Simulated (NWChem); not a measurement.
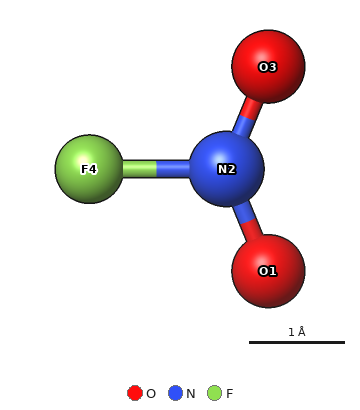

*The structure as given in the input (ball-and-stick view, seen on its broad side; atoms are numbered from 1 in the order of the input).*

Bond lengths as drawn: F–N 1.44 Å and N–O 1.17 Å.

# Energy and gradient calculation of NO2F (part 1 of 4)

NO2F (nitryl fluoride), SMILES O=[N+]([O-])F, computed with B3LYP/6-31G*, RKS (NWChem 7.3.0).

The geometry comes from this level: PBE0-D4/def2-TZVP.

## Log
```
Northwest Computational Chemistry Package (NWChem) 7.3.0
             --------------------------------------------------------

           Job information
           ---------------

    nwchem branch   = 7.3.0
    use scalapack   = T
    input           = mol.nw
    prefix          = mol.
    data base       = ./mol.db
    status          = startup
    nproc           =        1

           Memory information
           ------------------

    heap     =     72089596 doubles =      550.0 Mbytes
    stack    =     72089601 doubles =      550.0 Mbytes
    global   =    144179200 doubles =     1100.0 Mbytes (distinct from heap & stack)
    total    =    288358397 doubles =     2200.0 Mbytes
    verify   = yes
    hardfail = no

           Directory information
           ---------------------

  0 permanent = .
  0 scratch   = .

                                NWChem Input Module
                                -------------------

                                  nitryl fluoride
                                  ---------------

 Scaling coordinates for geometry "geometry" by  1.889725989
 (inverse scale =  0.529177249)

                             Geometry "geometry" -> ""
                             -------------------------

 Output coordinates in angstroms (scale by  1.889725989 to convert to a.u.)

  No.       Tag          Charge          X              Y              Z
 ---- ---------------- ---------- -------------- -------------- --------------
    1 O                    8.0000     0.18829000     0.46993000     1.12025000
    2 N                    7.0000     0.07972000    -0.07180000     0.08914000
    3 O                    8.0000     0.47658000    -1.06868000    -0.37688000
    4 F                    9.0000    -0.74459000     0.67055000    -0.83251000

      Atomic Mass
      -----------

      O                 15.994910
      N                 14.003070
      F                 18.998400

 Effective nuclear repulsion energy (a.u.)     124.4765152787

            Nuclear Dipole moment (a.u.)
            ----------------------------
        X                 Y               Z
 ---------------- ---------------- ----------------
    -1.5577200296     1.4028380876    -1.7416659574

            XYZ format geometry
            -------------------
     4
 geometry
 O                     0.18829000     0.46993000     1.12025000
 N                     0.07972000    -0.07180000     0.08914000
 O                     0.47658000    -1.06868000    -0.37688000
 F                    -0.74459000     0.67055000    -0.83251000

 ==============================================================================
                                internuclear distances
 ------------------------------------------------------------------------------
       center one      |      center two      | atomic units |  angstroms
 ------------------------------------------------------------------------------
    2 N                |   1 O                |     2.21061  |     1.16981
    3 O                |   2 N                |     2.21061  |     1.16980
 ------------------------------------------------------------------------------
                         number of included internuclear distances:          2
 ==============================================================================

 ==============================================================================
                                 internuclear angles
 ------------------------------------------------------------------------------
        center 1       |       center 2       |       center 3       |  degrees
 ------------------------------------------------------------------------------
    1 O                |   2 N                |   3 O                |   135.59
 ------------------------------------------------------------------------------
                            number of included internuclear angles:          1
 ==============================================================================

 Summary of "ao basis" -> "" (cartesian)
 ------------------------------------------------------------------------------
       Tag                 Description            Shells   Functions and Types
 ---------------- ------------------------------  ------  ---------------------
 *                           6-31G*                   on all atoms

                                 NWChem DFT Module
                                 -----------------

                                  nitryl fluoride

                      Basis "ao basis" -> "ao basis" (cartesian)
                      -----
  [basis functions not shown]

 Summary of "ao basis" -> "ao basis" (cartesian)
 ------------------------------------------------------------------------------
       Tag                 Description            Shells   Functions and Types
 ---------------- ------------------------------  ------  ---------------------
 O                           6-31G*                  6       15   3s2p1d
 N                           6-31G*                  6       15   3s2p1d
 F                           6-31G*                  6       15   3s2p1d

 Summary of "ao basis" -> "ao basis" (cartesian)
 ------------------------------------------------------------------------------
       Tag                 Description            Shells   Functions and Types
 ---------------- ------------------------------  ------  ---------------------
 O                           6-31G*                  6       15   3s2p1d
 N                           6-31G*                  6       15   3s2p1d
 F                           6-31G*                  6       15   3s2p1d

  Caching 1-el integrals
  itol2e modified to match energy
  convergence criterion.
  tol_rho modified to match energy
  convergence criterion.

            General Information
            -------------------
          SCF calculation type: DFT
          Wavefunction type:  closed shell.
          No. of atoms     :     4
          No. of electrons :    32
           Alpha electrons :    16
            Beta electrons :    16
          Charge           :     0
          Spin multiplicity:     1
          Use of symmetry is: off; symmetry adaption is: off
          Maximum number of iterations: 100
          AO basis - number of functions:    60
                     number of shells:    24
          Convergence on energy requested:  1.00D-08
          Convergence on density requested:  1.00D-05
          Convergence on gradient requested:  5.00D-04

              XC Information
              --------------
                         B3LYP Method XC Potential
                     Hartree-Fock (Exact) Exchange  0.200
                        Slater Exchange Functional  0.800 local
                    Becke 1988 Exchange Functional  0.720 non-local
              Lee-Yang-Parr Correlation Functional  0.810
                  VWN I RPA Correlation Functional  0.190 local

             Grid Information
             ----------------
          Grid used for XC integration:  xfine
          Radial quadrature: Mura-Knowles
          Angular quadrature: Lebedev.
          Tag              B.-S. Rad. Rad. Pts. Rad. Cut. Ang. Pts.
          ---              ---------- --------- --------- ---------
          O                   0.60      100           7.0      1454
          N                   0.65      100           5.0      1454
          F                   0.50      100           7.0      1454
          Grid pruning is: on
          Number of quadrature shells:   400
          Spatial weights used:  Erf1

          Convergence Information
          -----------------------
          Convergence aids based upon iterative change in
          total energy or number of iterations.
          Levelshifting, if invoked, occurs when the
          HOMO/LUMO gap drops below (HL_TOL):  1.00D-02
          DIIS, if invoked, will attempt to extrapolate
          using up to (NFOCK): 10 stored Fock matrices.

                    Damping( 0%)  Levelshifting(0.5)       DIIS
                  --------------- ------------------- ---------------
          dE  on:    start            ASAP                start
          dE off:    2 iters        100 iters           100 iters

      Screening Tolerance Information
      -------------------------------
          Density screening/tol_rho:  1.00D-11
          AO Gaussian exp screening on grid/accAOfunc:  18
          CD Gaussian exp screening on grid/accCDfunc:  20
          XC Gaussian exp screening on grid/accXCfunc:  20
          Schwarz screening/accCoul:  1.00D-09

      Superposition of Atomic Density Guess
      -------------------------------------

 Sum of atomic energies:        -303.17477473

      Non-variational initial energy
      ------------------------------

 Total energy =    -304.368306
 1-e energy   =    -667.078852
 2-e energy   =     238.234031
 HOMO         =      -0.398485
 LUMO         =       0.028954

   Time after variat. SCF:      0.1

     ---------------------------------------------
      Total Density - Mulliken Population Analysis
     ---------------------------------------------

    Atom       Charge   Shell Charges
 -----------   ------   -------------------------------------------------------
    1 O    8     8.62   2.00  0.95  2.95  0.94  1.74  0.04
    2 N    7     5.25   2.00  0.72  1.57  0.33  0.48  0.16
    3 O    8     8.62   2.00  0.95  2.95  0.94  1.74  0.04
    4 F    9     9.50   2.00  1.00  3.39  0.87  2.15  0.10
   Time prior to 1st pass:      0.1

 Grid_pts file          = ./mol.gridpts.0
 Record size in doubles =  12289        No. of grid_pts per rec  =   3070
 Max. records in memory =    210        Max. recs in file   = *********

           Memory utilization after 1st SCF pass:
           Heap Space remaining (MW):       35.95            35951972
          Stack Space remaining (MW):       72.09            72089148

   convergence    iter        energy       DeltaE   RMS-Dens  Diis-err    time
 ---------------- ----- ----------------- --------- --------- ---------  ------
 d= 0,ls=0.0,diis     1   -304.5789659939 -4.29D+02  3.67D-02  3.04D+00     0.7
 d= 0,ls=0.0,diis     2   -303.9691734087  6.10D-01  2.22D-02  1.09D+01     1.3
 d= 0,ls=0.0,diis     3   -304.8757366725 -9.07D-01  2.32D-03  2.89D-02     1.9
 d= 0,ls=0.0,diis     4   -304.8776793154 -1.94D-03  8.65D-04  9.08D-03     2.5
 d= 0,ls=0.0,diis     5   -304.8782777849 -5.98D-04  3.28D-04  1.19D-03     3.1
  Resetting Diis
 d= 0,ls=0.0,diis     6   -304.8783775358 -9.98D-05  5.22D-05  2.51D-05     3.7
 d= 0,ls=0.0,diis     7   -304.8783799573 -2.42D-06  1.19D-05  2.82D-07     4.3
 d= 0,ls=0.0,diis     8   -304.8783799099  4.74D-08  7.69D-06  8.92D-07     4.9
 d= 0,ls=0.0,diis     9   -304.8783799864 -7.65D-08  1.25D-06  1.40D-08     5.6
 d= 0,ls=0.0,diis    10   -304.8783799874 -9.66D-10  5.66D-07  3.27D-09     6.2

         Total DFT energy =     -304.878379987363
      One electron energy =     -666.189208027254
           Coulomb energy =      271.259889108825
    Exchange-Corr. energy =      -34.425576347629
 Nuclear repulsion energy =      124.476515278695

 Numeric. integr. density =       31.999999999686

     Total iterative time =      6.1s

                       DFT Final Molecular Orbital Analysis
                       ------------------------------------

 Vector    1  Occ=2.000000D+00  E=-2.474250D+01
              MO Center= -7.4D-01,  6.7D-01, -8.3D-01, r^2= 1.2D-02
   Bfn.  Coefficient  Atom+Function         Bfn.  Coefficient  Atom+Function
  ----- ------------  ---------------      ----- ------------  ---------------
    46      0.993076  4 F  s

 Vector    2  Occ=2.000000D+00  E=-1.926203D+01
              MO Center=  2.9D-01, -4.8D-02,  6.2D-01, r^2= 1.1D+00
   Bfn.  Coefficient  Atom+Function         Bfn.  Coefficient  Atom+Function
  ----- ------------  ---------------      ----- ------------  ---------------
     1      0.808590  1 O  s                 31     -0.576025  3 O  s

 Vector    3  Occ=2.000000D+00  E=-1.926202D+01
              MO Center=  3.8D-01, -5.5D-01,  1.3D-01, r^2= 1.1D+00
   Bfn.  Coefficient  Atom+Function         Bfn.  Coefficient  Atom+Function
  ----- ------------  ---------------      ----- ------------  ---------------
    31      0.808635  3 O  s                  1      0.576088  1 O  s

 Vector    4  Occ=2.000000D+00  E=-1.468815D+01
              MO Center=  8.0D-02, -7.2D-02,  8.9D-02, r^2= 2.0D-02
   Bfn.  Coefficient  Atom+Function         Bfn.  Coefficient  Atom+Function
  ----- ------------  ---------------      ----- ------------  ---------------
    16      0.992893  2 N  s                 17      0.034336  2 N  s

 Vector    5  Occ=2.000000D+00  E=-1.361046D+00
              MO Center=  5.2D-02, -4.7D-02,  5.8D-02, r^2= 9.7D-01
   Bfn.  Coefficient  Atom+Function         Bfn.  Coefficient  Atom+Function
  ----- ------------  ---------------      ----- ------------  ---------------
    17      0.363482  2 N  s                  2      0.211170  1 O  s
    32      0.211171  3 O  s                 47      0.200050  4 F  s
    16     -0.160708  2 N  s                 51      0.149998  4 F  s
     6      0.146953  1 O  s                 36      0.146953  3 O  s
    21      0.126538  2 N  s                  5     -0.109819  1 O  pz

 Vector    6  Occ=2.000000D+00  E=-1.200074D+00
              MO Center= -4.6D-01,  4.2D-01, -5.2D-01, r^2= 1.0D+00
   Bfn.  Coefficient  Atom+Function         Bfn.  Coefficient  Atom+Function
  ----- ------------  ---------------      ----- ------------  ---------------
    51      0.467103  4 F  s                 47      0.458135  4 F  s
    46     -0.206989  4 F  s                  2     -0.135625  1 O  s
    32     -0.135623  3 O  s                  6     -0.118025  1 O  s
    36     -0.118023  3 O  s                 20     -0.113552  2 N  pz
    18     -0.101561  2 N  px                17     -0.098617  2 N  s

 Vector    7  Occ=2.000000D+00  E=-1.177875D+00
              MO Center=  2.2D-01, -2.0D-01,  2.5D-01, r^2= 9.9D-01
   Bfn.  Coefficient  Atom+Function         Bfn.  Coefficient  Atom+Function
  ----- ------------  ---------------      ----- ------------  ---------------
     6      0.310402  1 O  s                 36     -0.310401  3 O  s
     2      0.305778  1 O  s                 32     -0.305777  3 O  s
    19      0.261110  2 N  py                20      0.254070  2 N  pz
     1     -0.139645  1 O  s                 31      0.139644  3 O  s
     5     -0.126869  1 O  pz                34     -0.121048  3 O  py

 Vector    8  Occ=2.000000D+00  E=-7.085664D-01
              MO Center= -1.5D-01,  1.3D-01, -1.6D-01, r^2= 1.9D+00
   Bfn.  Coefficient  Atom+Function         Bfn.  Coefficient  Atom+Function
  ----- ------------  ---------------      ----- ------------  ---------------
    21     -0.296196  2 N  s                 51      0.296025  4 F  s
     6      0.291139  1 O  s                 36      0.291136  3 O  s
    17     -0.284467  2 N  s                 50     -0.194202  4 F  pz
     2      0.185995  1 O  s                 32      0.185993  3 O  s
    20      0.177573  2 N  pz                48     -0.173690  4 F  px

 Vector    9  Occ=2.000000D+00  E=-6.291010D-01
              MO Center=  1.1D-01, -1.0D-01,  1.2D-01, r^2= 1.1D+00
   Bfn.  Coefficient  Atom+Function         Bfn.  Coefficient  Atom+Function
  ----- ------------  ---------------      ----- ------------  ---------------
    18      0.407823  2 N  px                19      0.241831  2 N  py
     3      0.216361  1 O  px                33      0.216363  3 O  px
    22      0.181926  2 N  px                20     -0.170000  2 N  pz
    48      0.132718  4 F  px                 4      0.128302  1 O  py
    34      0.128286  3 O  py                23      0.107876  2 N  py
```

Timing: the NWChem run behind this (4 atoms in its input) took 8.1 s (wall time) on one thread of Intel Xeon 6975P-C (Granite Rapids). Command: `nwchem mol.nw > mol.out`. The host was shared with other jobs, which can slow a run.
